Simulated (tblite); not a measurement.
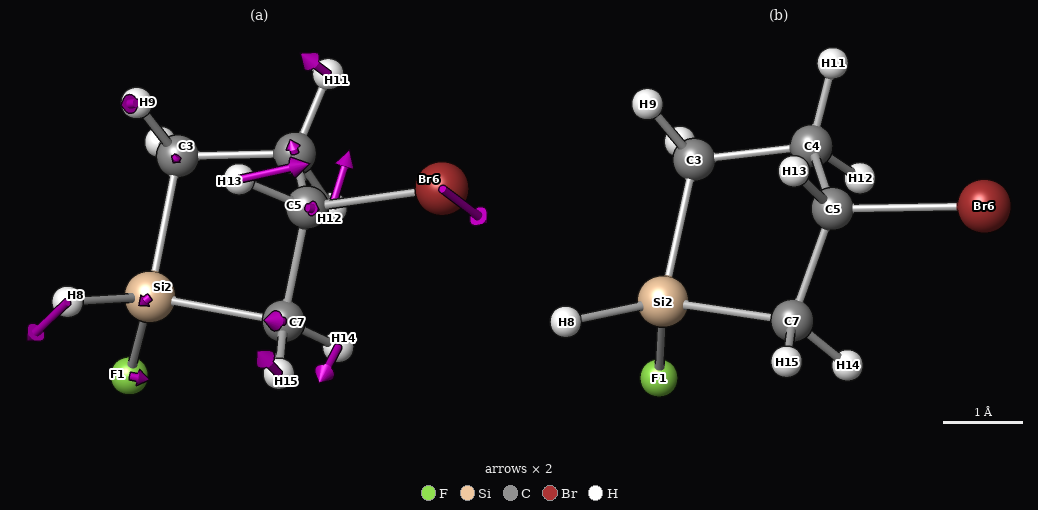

The structure of C₄H₈BrFSi before (left) and after (right) a relaxation, at one scale. The purple arrows give the displacements, magnified 2 times.

Style: ball-and-stick. Shown at a tilt.

Computed with GFN2-xTB geometry optimisation, gas phase in tblite. 

Q: Summarise the run.

A: The Br atom moves most after the best rigid fit: 0.56 Å. Largest moves by element: Br 0.56 Å, H 0.50 Å, C 0.19 Å, F 0.14 Å, Si 0.10 Å. Among the contacts that change: Br–C 1.900 → 1.975 Å, F–Si 1.656 → 1.616 Å, C–H 1.123 → 1.092 Å, H–Si 1.478 → 1.450 Å. Bond angles that change, for instance: Br–C–H 114.8° → 104.7°, F–Si–H 114.5° → 105.2°, C–C–C 100.0° → 109.1°. Among other motions, torsion angles change about C–C by about 25°. Over 67 geometry steps the energy falls by 64.0 kJ/mol.

Cost: the GFN2-xTB geometry optimisation behind this (15 atoms in its input) needed 1.5 s of wall time on one thread of Intel Xeon at 2.5 GHz, with a peak memory of 0.18 GiB. The host was shared with other jobs.
